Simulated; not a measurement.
**The 2H-MoSSe monolayer under a gate**

Aim: charge, voltage and capacitance of the 2H-MoSSe monolayer in a field-effect set-up.

Calculated with an electronic-structure code; plane-wave DFT, PBE-D3(BJ), built-in PAW.

## 1. The starting structure

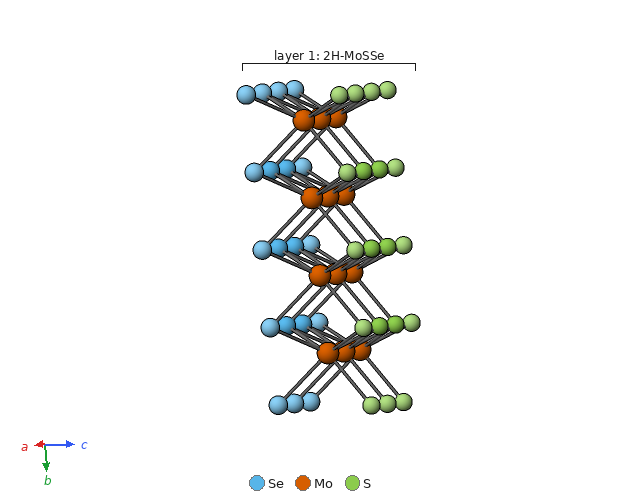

The starting structure, seen from the side, with the c axis across the page (selenium blue, molybdenum orange, sulfur green). 2×3×1 cells are drawn. Some periodic images of atoms are drawn too.

The cell holds 3 atoms: 1 Se, 1 Mo and 1 S. Cell: a = 3.250 Å, b = 3.250 Å, c = 37.793 Å, α = 90.0°, β = 90.0°, γ = 120.0°. Vacuum lies along c.

## 2. Relaxation

The starting cell is a guess, so the in-plane lattice and the atoms are relaxed first, with the slab cut off from its images along the normal.

File input.yaml:

```yaml
crystal:
  lattice:
    - [3.25, 0.0, 0.0]
    - [-1.625, 2.8145825623, 0.0]
    - [0.0, 0.0, 37.7930713787]
  atoms:
    - { symbol: Se, position: [0.3333333333, 0.6666666667, 0.4551098752] }
    - { symbol: Mo, position: [0.0, 0.0, 0.5029605897] }
    - { symbol: S, position: [0.3333333333, 0.6666666667, 0.5448901248] }
  periodic: [true, true, false]
kpoints:
  mp_grid: { grid: [12, 12, 1] }
hamiltonian:
  xc: pbe
  dispersion: d3bj
scf:
  occupations: { method: fermi_dirac, width: 0.05 }
  convergence: { dr2_threshold: 1.0e-09 }
relax:
  f_tol: 0.004
  max_steps: 90
  cell: {}
output:
  write_potential: true
  write_density: true
  volumetric_format: npy
```

Launch:

```
dft run input.yaml --threads 4 --pin off --max-ram 8192MiB --backend cpu --events-out ev --progress --plain --runs-dir out
```

Numbers of over 12 decimals in the logs are rounded to 6 here.

Output:

```text
Warning: relax.cell: scf.convergence.dr2_threshold = 1e-9 eV is looser than the 1.67247982531e-10 eV advised for a relaxation that steers and ends on the stress (1e-10 eV for each atom of the cell: 3, times the square of relax.cell.stress_2d_tol = 0.05 N/m over 13.4 Å (the atoms' height at the walk's start and 5 Å past either face), 3.733e-2 GPa, over a crystal's default 0.05). What an SCF threshold leaves in a stress goes as its square root, and in the free energy as the threshold itself, and one threshold admits the most on a small cell: [figures from the program's tests cut] Set scf.convergence.dr2_threshold to 1.67247982531e-10 eV or tighter. [rest of the remark cut]
Engine: dft, aarch64-unknown-linux-gnu
Pseudopotentials: kind: paw
Pseudopotential: Se, paw, valence charge 16, recommended cutoff 420 eV (normal), Se.paw
Pseudopotential: Mo, paw, valence charge 14, recommended cutoff 420 eV (normal), Mo.paw
Pseudopotential: S, paw, valence charge 6, recommended cutoff 420 eV (normal), S.paw
Functional definition: PBE
  parameter kappa = 0.804
  parameter beta = 0.066725
  exchange = pbe_x(kappa = kappa, mu = beta*pi^2/3)
  correlation = pbe_c(beta = beta)
Crystal: 3 atoms, lattice volume = 345.708 Å³
Basis set: ecut = 420 eV, 6895 PW (Γ), exchange–correlation on 48×48×512 points (8 copies of the dense FFT grid, shifted against one another)
Bands: 22, of which v1, the nominal top of the filled ones, is band 18 counted from 1 (17 counted from 0)
Symmetry: 6 space group operations
Space group: P3m1 (ITA 156), of the structure as read, at distance tolerance 7.0e-5 Å
k-points: 19 of 144 (time reversal used)
Non-local potential: Se, projectors of the file, l = 0: 2, l = 1: 2, l = 2: 3, l = 3: 1
Non-local potential: Mo, projectors of the file, l = 0: 3, l = 1: 2, l = 2: 2, l = 3: 1
Non-local potential: S, projectors of the file, l = 0: 2, l = 1: 2, l = 2: 2
PAW form: soft (Blöchl's): semilocal exchange-correlation on the pseudo side does not see the compensation charge
PAW one-centre angular grid: Se, 590 points (default); XC on 64 Gauss nodes
PAW one-centre angular grid: Mo, 590 points (default); XC on 64 Gauss nodes
PAW one-centre angular grid: S, 110 points (default); XC on 64 Gauss nodes
Initial density: superposition of atomic densities (neutral atoms: chi_scale 0, normalization atom), corrected by the library's trained network
Initial wavefunctions: pseudopotential atomic-orbital guess
Functional: x = pbe(κ = 0.804, μ = 0.219515), c = pbe(β = 0.066725)
SCF iter   1: F=—  HF=-11330.360256 eV  |F-HF|=—  |Δ(HF+E_count)|=         —  Δρ=3.05e-3  dr2=2.36e-1  ethr=1.77e-3  ⟨swp⟩=14.1  Hψ=3347  notcnv=0
preconditioner: auto → Resta (q_TF=auto, 1.871 Å⁻¹)  ε∞=2.3  [insulator: Δε(μ)=1.397 eV  Ē_g=7.530 eV  σ=0.050 eV  W_gap=1.00  n_scr=22 (ndim 8)  ℏωp=8.5 eV  f_vac=0.806  D(μ)=0.00/eV (n_scr^D=0)  ε∞_Penn≈2.3  vacuum switching on, ρ_ref=4.1e-3 e/Å³]
SCF iter   2: F=—  HF=-11330.433125 eV  |F-HF|=—  |Δ(HF+E_count)|=   7.29e-2  Δρ=5.62e-3  dr2=1.13e0  ethr=6.54e-4  ⟨swp⟩=4.4  Hψ=930  notcnv=0  recentre
SCF iter   3: F=—  HF=-11330.347353 eV  |F-HF|=—  |Δ(HF+E_count)|=   8.58e-2  Δρ=1.37e-3  dr2=4.93e-3  ethr=6.54e-4  ⟨swp⟩=3.3  Hψ=707  notcnv=0
SCF iter   4: F=—  HF=-11330.351658 eV  |F-HF|=—  |Δ(HF+E_count)|=   4.31e-3  Δρ=6.41e-4  dr2=3.97e-3  ethr=1.37e-5  ⟨swp⟩=4.1  Hψ=1193  notcnv=0
SCF iter   5: F=—  HF=-11330.351192 eV  |F-HF|=—  |Δ(HF+E_count)|=   4.66e-4  Δρ=2.27e-4  dr2=5.19e-4  ethr=1.10e-5  ⟨swp⟩=2.7  Hψ=504  notcnv=0
SCF iter   6: F=—  HF=-11330.351115 eV  |F-HF|=—  |Δ(HF+E_count)|=   7.75e-5  Δρ=1.38e-4  dr2=7.86e-5  ethr=1.44e-6  ⟨swp⟩=2.7  Hψ=684  notcnv=0
SCF iter   7: F=—  HF=-11330.351079 eV  |F-HF|=—  |Δ(HF+E_count)|=   3.58e-5  Δρ=2.13e-5  dr2=3.86e-6  ethr=2.18e-7  ⟨swp⟩=2.9  Hψ=866  notcnv=0
SCF iter   8: F=—  HF=-11330.351075 eV  |F-HF|=—  |Δ(HF+E_count)|=   3.99e-6  Δρ=6.27e-6  dr2=1.27e-7  ethr=1.07e-8  ⟨swp⟩=3.6  Hψ=936  notcnv=0
SCF iter   9: F=—  HF=-11330.351073 eV  |F-HF|=—  |Δ(HF+E_count)|=   1.44e-6  Δρ=1.32e-6  dr2=5.37e-9  ethr=3.54e-10  ⟨swp⟩=3.7  Hψ=954  notcnv=0
SCF iter  10: F=-11330.351073 eV  HF=-11330.351073 eV  |F-HF|=3.21e-9  |Δ(HF+E_count)|=   1.68e-8  Δρ=3.53e-7  dr2=3.33e-10  ethr=2.78e-12  ⟨swp⟩=13.7  Hψ=3606  notcnv=0
SCF 1 converged in 10 iterations: F = -11330.351073 eV  dr2 = 3.33e-10
  greatest PAW one-centre occupation: 1.000 electrons in one spin orbital (limit 2), on the Se atom at site 0 (counted from 0), in its partial waves of l = 2
relax step   1: F+E_penalty+E_count = -11330.35107339 eV  Δ(F+E_penalty+E_count) = +0.000e0 eV  max|allowed force component| = 1.534e0 eV/Å  Δτ_max = 0.0000 Å  P = -4.010 N/m  Ω = 345.708 Å³  fix = [c, alpha, beta]  reactions: c +0.000 N/m  (10 SCF iters, accepted)
Crystal: 3 atoms, lattice volume = 343.550 Å³
Basis set: ecut = 420 eV, 6859 PW (Γ), exchange–correlation on 48×48×512 points (8 copies of the dense FFT grid, shifted against one another)
Initial density: handed on by an earlier stage of this run
Initial wavefunctions: those handed on with the density
iter 1 solved again at ethr=4.59e-4 eV; its pass at ethr=3.10e-3 eV (dr2=1.65e-1 eV) is discarded
SCF iter   1: F=—  HF=-11330.327515 eV  |F-HF|=—  |Δ(HF+E_count)|=         —  Δρ=5.82e-3  dr2=1.68e-1  ethr=4.59e-4  ⟨swp⟩=2.2  Hψ=3456  notcnv=0
preconditioner: auto → Resta (q_TF=auto, 1.873 Å⁻¹)  ε∞=2.1  [insulator: Δε(μ)=1.110 eV  Ē_g=8.120 eV  σ=0.050 eV  W_gap=1.00  n_scr=22 (ndim 8)  ℏωp=8.5 eV  f_vac=0.817  D(μ)=0.00/eV (n_scr^D=0)  ε∞_Penn≈2.1  vacuum switching on, ρ_ref=4.8e-3 e/Å³]
SCF iter   2: F=—  HF=-11330.323853 eV  |F-HF|=—  |Δ(HF+E_count)|=   3.66e-3  Δρ=4.40e-3  dr2=1.71e-1  ethr=4.59e-4  ⟨swp⟩=3.8  Hψ=858  notcnv=0
SCF iter   3: F=—  HF=-11330.300063 eV  |F-HF|=—  |Δ(HF+E_count)|=   2.38e-2  Δρ=1.95e-3  dr2=1.14e-2  ethr=4.59e-4  ⟨swp⟩=2.6  Hψ=671  notcnv=0
SCF iter   4: F=—  HF=-11330.301460 eV  |F-HF|=—  |Δ(HF+E_count)|=   1.40e-3  Δρ=9.30e-4  dr2=1.67e-2  ethr=3.16e-5  ⟨swp⟩=3.4  Hψ=1058  notcnv=0
SCF iter   5: F=—  HF=-11330.299874 eV  |F-HF|=—  |Δ(HF+E_count)|=   1.59e-3  Δρ=3.34e-4  dr2=6.11e-4  ethr=3.16e-5  ⟨swp⟩=2.6  Hψ=587  notcnv=0
SCF iter   6: F=—  HF=-11330.299834 eV  |F-HF|=—  |Δ(HF+E_count)|=   3.99e-5  Δρ=1.13e-4  dr2=7.19e-5  ethr=1.70e-6  ⟨swp⟩=3.9  Hψ=961  notcnv=0
SCF iter   7: F=—  HF=-11330.299775 eV  |F-HF|=—  |Δ(HF+E_count)|=   5.87e-5  Δρ=2.57e-5  dr2=4.41e-6  ethr=2.00e-7  ⟨swp⟩=3.5  Hψ=949  notcnv=0
SCF iter   8: F=—  HF=-11330.299774 eV  |F-HF|=—  |Δ(HF+E_count)|=   1.13e-6  Δρ=6.03e-6  dr2=1.68e-7  ethr=1.22e-8  ⟨swp⟩=3.3  Hψ=850  notcnv=0
[...]
SCF iter   2: F=—  HF=-11330.490945 eV  |F-HF|=—  |Δ(HF+E_count)|=   1.18e-3  Δρ=2.71e-3  dr2=8.59e-2  ethr=1.84e-4  ⟨swp⟩=3.4  Hψ=782  notcnv=0
SCF iter   3: F=—  HF=-11330.481436 eV  |F-HF|=—  |Δ(HF+E_count)|=   9.51e-3  Δρ=1.37e-3  dr2=7.92e-3  ethr=1.84e-4  ⟨swp⟩=2.6  Hψ=606  notcnv=0
SCF iter   4: F=—  HF=-11330.482147 eV  |F-HF|=—  |Δ(HF+E_count)|=   7.11e-4  Δρ=8.25e-4  dr2=1.12e-2  ethr=2.20e-5  ⟨swp⟩=2.7  Hψ=897  notcnv=0
SCF iter   5: F=—  HF=-11330.481191 eV  |F-HF|=—  |Δ(HF+E_count)|=   9.56e-4  Δρ=3.07e-4  dr2=3.19e-4  ethr=2.20e-5  ⟨swp⟩=2.0  Hψ=502  notcnv=0
SCF iter   6: F=—  HF=-11330.481164 eV  |F-HF|=—  |Δ(HF+E_count)|=   2.67e-5  Δρ=1.18e-4  dr2=1.80e-4  ethr=8.87e-7  ⟨swp⟩=3.3  Hψ=919  notcnv=0
SCF iter   7: F=—  HF=-11330.481135 eV  |F-HF|=—  |Δ(HF+E_count)|=   2.86e-5  Δρ=3.97e-5  dr2=2.14e-5  ethr=5.00e-7  ⟨swp⟩=3.0  Hψ=924  notcnv=0
SCF iter   8: F=—  HF=-11330.481128 eV  |F-HF|=—  |Δ(HF+E_count)|=   7.78e-6  Δρ=7.32e-6  dr2=3.28e-7  ethr=5.94e-8  ⟨swp⟩=3.1  Hψ=814  notcnv=0
SCF iter   9: F=—  HF=-11330.481122 eV  |F-HF|=—  |Δ(HF+E_count)|=   5.26e-6  Δρ=1.51e-6  dr2=1.05e-8  ethr=9.11e-10  ⟨swp⟩=3.1  Hψ=911  notcnv=0
SCF iter  10: F=—  HF=-11330.481122 eV  |F-HF|=—  |Δ(HF+E_count)|=   3.60e-8  Δρ=4.99e-7  dr2=1.85e-9  ethr=2.93e-11  ⟨swp⟩=3.4  Hψ=942  notcnv=0
SCF iter  11: F=-11330.481122 eV  HF=-11330.481122 eV  |F-HF|=5.88e-10  |Δ(HF+E_count)|=   3.34e-9  Δρ=1.42e-7  dr2=1.80e-10  ethr=2.78e-12  ⟨swp⟩=12.6  Hψ=3249  notcnv=0
SCF 3 converged in 11 iterations: F = -11330.481122 eV  dr2 = 1.80e-10
relax step   3: F+E_penalty+E_count = -11330.48112250 eV  Δ(F+E_penalty+E_count) = -1.300e-1 eV  max|allowed force component| = 2.604e-1 eV/Å  Δτ_max = 0.0697 Å  P = -0.612 N/m  Ω = 339.401 Å³  energy of the carried Pulay correction = +1.194e-4 eV  fix = [c, alpha, beta]  reactions: c +0.000 N/m  (11 SCF iters, accepted)
[...]
relax step   4: F+E_penalty+E_count = -11330.48438383 eV  Δ(F+E_penalty+E_count) = -3.261e-3 eV  max|allowed force component| = 4.632e-2 eV/Å  Δτ_max = 0.0156 Å  P = +0.086 N/m  Ω = 338.693 Å³  energy of the carried Pulay correction = +1.329e-4 eV  fix = [c, alpha, beta]  reactions: c +0.000 N/m  (9 SCF iters, accepted)
[...]
relax step   5: F+E_penalty+E_count = -11330.48446226 eV  Δ(F+E_penalty+E_count) = -7.843e-5 eV  max|allowed force component| = 5.369e-3 eV/Å  Δτ_max = 0.0025 Å  P = -0.012 N/m  Ω = 338.770 Å³  energy of the carried Pulay correction = +1.314e-4 eV  fix = [c, alpha, beta]  reactions: c -0.000 N/m  (7 SCF iters, accepted)
[...]
relax step   6: F+E_penalty+E_count = -11330.48446377 eV  Δ(F+E_penalty+E_count) = -1.508e-6 eV  max|allowed force component| = 1.474e-4 eV/Å  Δτ_max = 0.0003 Å  P = -0.000 N/m  Ω = 338.758 Å³  energy of the carried Pulay correction = +1.317e-4 eV  fix = [c, alpha, beta]  reactions: c -0.000 N/m  (5 SCF iters, accepted)
Initial wavefunctions: pseudopotential atomic-orbital guess (no wavefunctions were taken with the density)
iter 1 solved again at ethr=1.27e-7 eV; its pass at ethr=3.10e-3 eV (dr2=4.59e-5 eV) is discarded
SCF iter   1: F=—  HF=-11330.484319 eV  |F-HF|=—  |Δ(HF+E_count)|=         —  Δρ=1.13e-5  dr2=6.41e-8  ethr=1.27e-7  ⟨swp⟩=6.5  Hψ=5534  notcnv=0
SCF iter   2: F=—  HF=-11330.484319 eV  |F-HF|=—  |Δ(HF+E_count)|=   4.17e-8  Δρ=5.64e-6  dr2=1.60e-8  ethr=1.78e-10  ⟨swp⟩=4.6  Hψ=1158  notcnv=0
SCF iter   3: F=—  HF=-11330.484319 eV  |F-HF|=—  |Δ(HF+E_count)|=   1.44e-8  Δρ=1.29e-6  dr2=1.18e-8  ethr=4.44e-11  ⟨swp⟩=2.9  Hψ=859  notcnv=0
SCF iter   4: F=—  HF=-11330.484319 eV  |F-HF|=—  |Δ(HF+E_count)|=  3.67e-10  Δρ=7.83e-7  dr2=1.02e-8  ethr=3.27e-11  ⟨swp⟩=2.9  Hψ=610  notcnv=0
SCF iter   5: F=—  HF=-11330.484319 eV  |F-HF|=—  |Δ(HF+E_count)|=  6.04e-10  Δρ=4.07e-7  dr2=1.48e-9  ethr=2.84e-11  ⟨swp⟩=1.7  Hψ=536  notcnv=0
SCF iter   6: F=-11330.484319 eV  HF=-11330.484319 eV  |F-HF|=5.62e-10  |Δ(HF+E_count)|=  5.64e-11  Δρ=1.46e-7  dr2=8.88e-11  ethr=2.78e-12  ⟨swp⟩=15.3  Hψ=3387  notcnv=0
SCF 7 converged in 6 iterations: F = -11330.484319 eV  dr2 = 8.88e-11
relax step   7: F+E_penalty+E_count = -11330.48431940 eV  Δ(F+E_penalty+E_count) = +1.444e-4 eV  max|allowed force component| = 1.387e-4 eV/Å  Δτ_max = 0.0000 Å  P = +0.001 N/m  Ω = 338.758 Å³  fix = [c, alpha, beta]  reactions: c +0.000 N/m  stress off target by 1.04e-3 N/m on what of the cell is left free  SCF on the basis re-selected at this cell (its energy is not comparable with the rows above)  (6 SCF iters)
basis re-selected at this cell: Δ(F+E_penalty+E_count) = +1.444e-4 eV, ΔP = +0.001 N/m vs the last step (what re-selecting the basis moved, of the pressure what is left beyond the Pulay correction that the steps carried, after the strain that the cell walked since its last selection, with what the two solves' SCF thresholds leave and, on support functions, any second-order correction that the steps lacked; it is no m [...]
WARN: The output density's exchange-correlation potential varies sharply where the density is thin. Do not read a vacuum level from v_tot or v_xc, or from such a field of the output density. On a cell that repeats whose density bears no net charge and no dipole along the vacuum's axis use v_es (v_loc + v_h of the components); under efield.dipole_correction with no amplitude use v_es + v_field, which holds any externa [...]
SCF converged after 6 iterations
Free energy (F): -11330.484319 eV
Harris-Foulkes:  -11330.484319 eV  (|F-HF|=5.62e-10)
Internal energy: -11330.484319 eV  (E = F + TS)
E sigma→0 (E₀):  -11330.484319 eV
Fermi energy:    -4.794187 eV
--- Per-component energies (eV) ---
  E_band       = -1096.499135
  E_kinetic    = 667.848136
  E_local      = -107551.818275  (includes V_loc(G=0)·N_el)
  E_nonlocal   = -424.494146
  E_hartree    = 53278.786337
  E_xc         = -385.671860
  E_vxc        = -415.801169  (∫ρ·V_xc dr)
  E_paw        = -5712.777437  (= ΣΔE_a)
  E_vpaw       = 70.194179  (= ΣTr[D̂ρ^β])
  E_aug_tail   = -0.000557  (compensation charges beyond the density's cutoff)
  E_ewald      = 48798.643688
  E_disp       = -1.000205  (pairwise vdW)
  E_smearing   = -0.000000  (= −TS)
  E_closure    = -0.000000  (closes the sum)
  Σ components = -11330.484319   (vs F -11330.484319, Δ=0.00e0)
--- Forces (eV/Å), atoms counted from 1 ---
  atom   1  Se     0.00000000    -0.00000000    -0.00007246
  atom   2  Mo    -0.00000000    -0.00000000     0.00013810
  atom   3  S      0.00000000    -0.00000000    -0.00006740
  max |Σ_I F_I| component: 1.76e-6 eV/Å
--- 2D stress c σ (N/m, compression-positive) ---
        0.001037       0.000000       0.000000
        0.000000       0.001037      -0.000000
        0.000000      -0.000000       0.000000
  P = ½ c Tr σ = 0.0010 N/m
--- Band table (eV; the first three rows and the last of 19) ---
  k-point 0: bands = [... 14 lower, -7.6119, -6.7576, -6.7576, -5.7046, -2.7310, -2.7310, -2.3964, -2.3964]
  k-point 1: bands = [... 14 lower, -7.7963, -6.8954, -6.6983, -5.7300, -2.9159, -2.8034, -2.6504, -2.4537]
  k-point 2: bands = [... 14 lower, -7.8204, -7.1261, -6.7661, -5.9130, -3.4737, -2.9970, -2.9031, -2.1592]
  k-point 18: bands = [... 14 lower, -9.0791, -8.5581, -7.7731, -5.6177, -3.9462, -2.8066, -2.2309, -0.8731]
  the weakly bound empty levels are not read free of the cell's end (no_gap_told)
--- Relaxed structure (6 steps of the walk, 5 accepted, 1 SCFs on fresh bases) ---
  F+E_penalty+E_count = -11330.48431940 eV   max|allowed force component| = 1.387e-4 eV/Å   (the final SCF, on the basis selected at the relaxed cell)
  cell:  # Å, volume = 338.7583 Å³
    - [3.217167, 0.0, 0]
    - [-1.608583, 2.786148, 0]
    - [0, 0, 37.7930713787]
  atoms:
    - { symbol: Se, position: [0.333333, 0.666667, 0.457308] }
    - { symbol: Mo, position: [0, -3.700743415524894e-17, 0.502537] }
    - { symbol: S, position: [0.333333, 0.666667, 0.543116] }
```

It took 26 s on 4 threads of Arm Neoverse V2, shared host; peak memory 0.68 GiB.

Step by step:

```
step  energy less that of the first step (eV)  largest force component (eV/Å)  volume (Å³)
   1                                   0.0000                          1.5340       345.71
   2                                   0.0513                          2.5502       343.55
   3                                  -0.1300                          0.2604       339.40
   4                                  -0.1333                          0.0463       338.69
   5                                  -0.1334                          0.0054       338.77
   6                                  -0.1334                          0.0001       338.76
  7*                                  -0.1332                          0.0001       338.76
```

Relaxation steps marked * repeat the geometry before them on a plane-wave basis chosen anew for their cell, so energy and pressure can jump there. Relaxation step 2 was tried and not accepted.

Forces are held to the 6 operations that the run works with; a distortion that breaks them can't arise in this run.

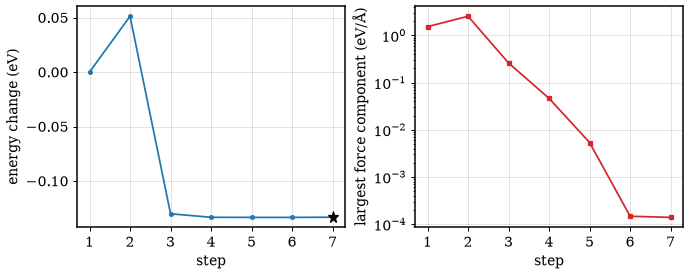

Energy and largest force along the relaxation. Stars mark steps on a basis chosen anew.

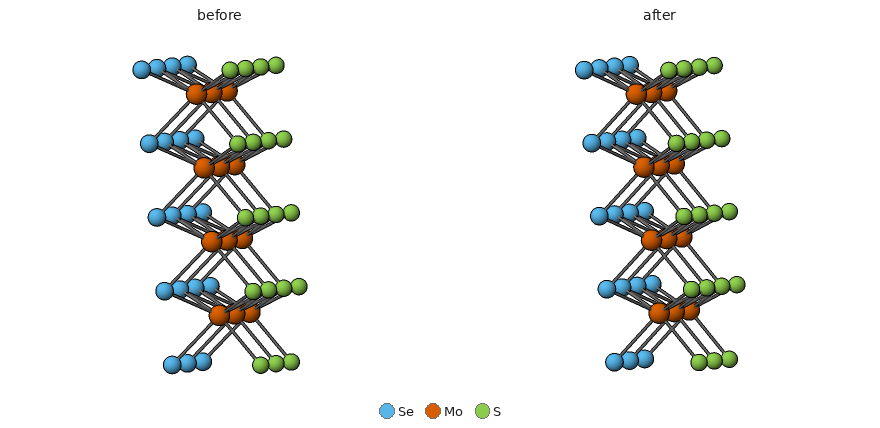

The structure before and after the relaxation, drawn at the same scale.

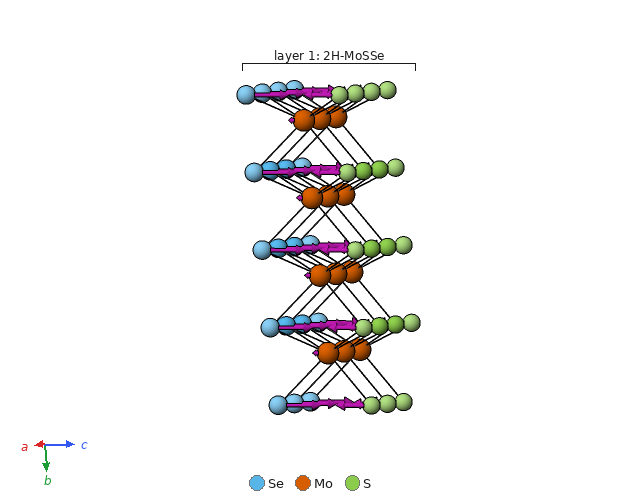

Displacements in the relaxation, exaggerated, measured against the changing cell; the longest in the cell stands for 0.08 Å. 2×3×1 cells are drawn. Some periodic images of atoms are drawn too.

```
cell as run  before  after  change
      a (Å)   3.250  3.217  -1.0 %
      b (Å)   3.250  3.217  -1.0 %
```

The atoms that moved most (Å, along periodic axes as changes of fractional coordinates times the final cell, across vacuum about the mean position):

```
atom     dx     dy      dz  length
 Se1  0.000  0.000   0.083   0.083
  S3  0.000  0.000  -0.067   0.067
 Mo2  0.000  0.000  -0.016   0.016
```

Final coordinates:

```xyz
3
Lattice="3.2172 0.0000 0.0000 -1.6086 2.7861 0.0000 0.0000 0.0000 37.7931" Properties=species:S:1:pos:R:3
Se    0.0000    1.8574   17.2831
Mo    0.0000    0.0000   18.9924
S     0.0000    1.8574   20.5260
```

The lattice constant a goes from 3.250 to 3.217 Å.

(Part 1 of 3 ends here.)

[Logs are printed without paths, hosts, clocks, repeated set-up lines and the standing remarks that a program may print on its own settings, such as how far it seeks lower states.]

[Hosts, paths, dates, database ids (printed as entryN), source tags and the programs' standing remarks are cut or masked in the printed files.]

[Maps of the electrostatic potential energy from the program leave out the sawtooth potential of an applied field or a dipole correction, so their vacuum need not be flat; planar profiles and work functions include it.]
